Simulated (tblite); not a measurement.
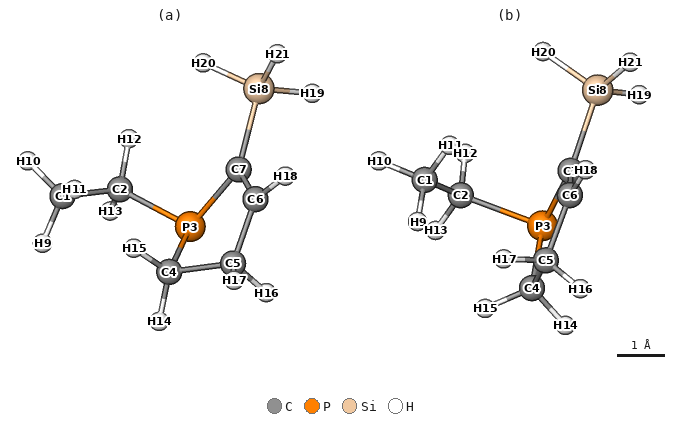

The structure of C$_{6}$H$_{13}$PSi before (left) and after (right) a relaxation, at one scale.

The picture is a ball-and-stick view, seen at a tilt.

Computed with GFN2-xTB geometry optimisation, gas phase in tblite. 

Summarise the run.

Answer. The atom that moves furthest after the best rigid fit is H15 (1.91 Å). By element the largest moves are H 1.91 Å, C 0.92 Å, P 0.52 Å, Si 0.12 Å. Among the contacts that change: C5–H16 1.130 → 1.093 Å, C7–Si8 1.845 → 1.879 Å, C5–C6 1.463 → 1.495 Å, C6–H18 1.113 → 1.082 Å. Among the angles between lasting bonds that change: P3–C4–C5 94.5° → 109.2°, C2–P3–C7 111.9° → 98.8°, C2–P3–C4 111.0° → 101.9°. Among other motions, torsion angles change about C4–C5 by about 55°, C2–P3 by about 45°, C5–C6 by about 40°. After 134 geometry steps the energy has fallen by 83.6 kJ/mol. Cost: 0.99 s on 1 thread of Arm Neoverse V2, with other jobs on the host.
